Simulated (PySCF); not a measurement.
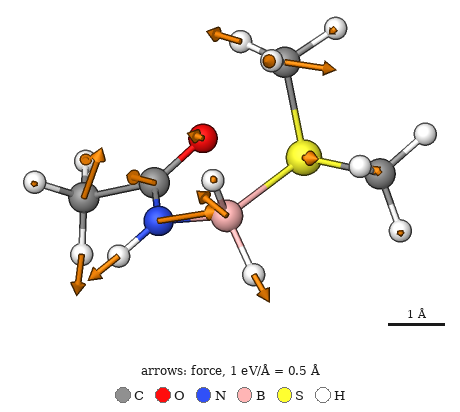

Starting geometry of C4H12BNOS with the computed forces as orange arrows. Style: ball-and-stick. Shown at a tilt.

The start comes from GFN2-xTB. Its atoms were then displaced at random by about 0.01 Å.

Method: PySCF 2.14.0, density-fitted response routines, PBE0-D3(BJ)/def2-SVP geometry optimisation, gas phase. 

### What follows when this structure is relaxed?

It isn't relaxed: the largest force vector, on the N atom, is 2.70 eV/Å. The final displacements have little in common with the starting forces (cosine between the two patterns 0.03). The largest move after the best rigid fit is that of the O atom, 0.98 Å. Largest moves by element: O 0.98 Å, H 0.78 Å, C 0.33 Å, B 0.21 Å, N 0.17 Å, S 0.13 Å. Among the contacts that change: O–S 2.376 → 3.002 Å, B–N 1.564 → 1.503 Å, B–H 1.173 → 1.221 Å, B–S 1.972 → 2.017 Å. Bond angles that change, for instance: S–C–H 108.6° → 104.4°, N–B–H 112.7° → 116.8°, S–B–H 105.5° → 101.6°. Among other motions, groups turn about B–N by about 45°. The energy falls by 9.66 kcal/mol in 18 geometry steps.

Cost: the PBE0-D3(BJ)/def2-SVP geometry optimisation behind this (20 atoms in its input) took 13 min (wall time) on one thread of Intel Xeon at 2.5 GHz, with a peak memory of 0.75 GiB. The host was shared with other jobs, which can slow a run.
